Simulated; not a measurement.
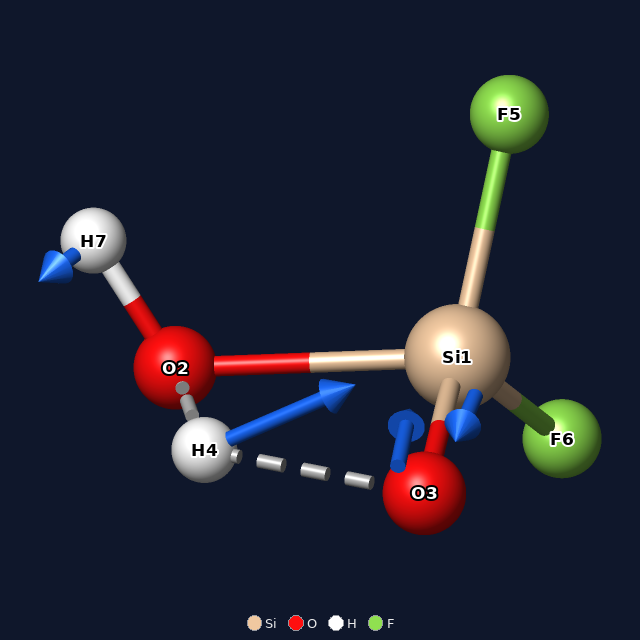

The arrows show one normal mode. Broken sticks mark bonds that form or break. Harmonic vibrations computed with RKS PBE0-D4/def2-TZVP at a stationary point of the same level. It is a saddle point of order 1.

> Estimate its harmonic wavenumber.

1242 cm⁻¹; it is mode 12 of 15 counted from the lowest.

Timing: a run of the PBE0-D4/def2-TZVP vibrational analysis behind this (7 atoms in its input) took 48 s of wall time on 4 threads of Arm Neoverse V2. The host was shared, so the time is rough. The program was a development build.
